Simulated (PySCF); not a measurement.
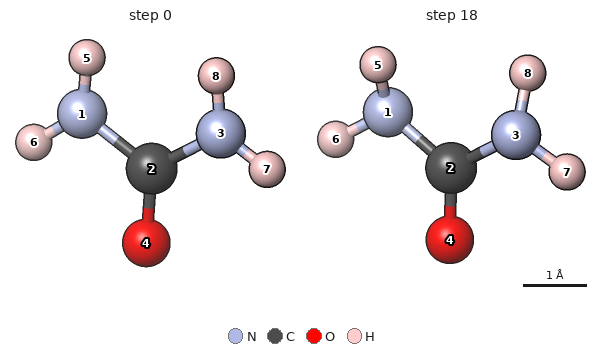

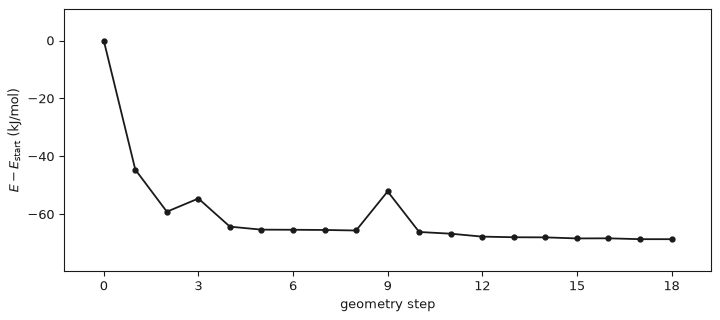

First and last geometry of a relaxation of CH4N2O, with the history of the run. The picture is a ball-and-stick view, seen at a tilt.

The start comes from MMFF94s. Its atoms were then displaced at random by about 0.03 Å.

These are results of PySCF, PBE0-D3(BJ)/def2-SVP geometry optimisation, gas phase, not measurements. 

> What do the curves and the structures tell?

It converged. The atom that moves furthest after the best rigid fit is H5 (0.29 Å). By element the largest moves are H 0.29 Å, N 0.14 Å, O 0.09 Å, C 0.04 Å. Among the contacts that change: C2–O4 1.281 → 1.212 Å, N3–H7 0.944 → 1.012 Å, N1–C2 1.436 → 1.379 Å, N3–H8 0.960 → 1.012 Å. Bond angles that change, for instance: H5–N1–H6 129.9° → 115.0°, H7–N3–H8 128.7° → 115.3°, N1–C2–O4 118.1° → 123.0°. After 18 geometry steps the energy has fallen by 68.6 kJ/mol. The run took 31 s on 1 thread of Arm Neoverse V1, on a shared host.

```
step  E − E(0), kJ/mol
   0              0.00
   1            -44.60
   2            -59.13
   3            -54.58
   4            -64.29
   5            -65.33
   6            -65.37
   7            -65.44
   8            -65.62
   9            -52.12
  10            -66.14
  11            -66.72
  12            -67.74
  13            -67.95
  14            -67.99
  15            -68.36
  16            -68.32
  17            -68.61
  18            -68.62
```
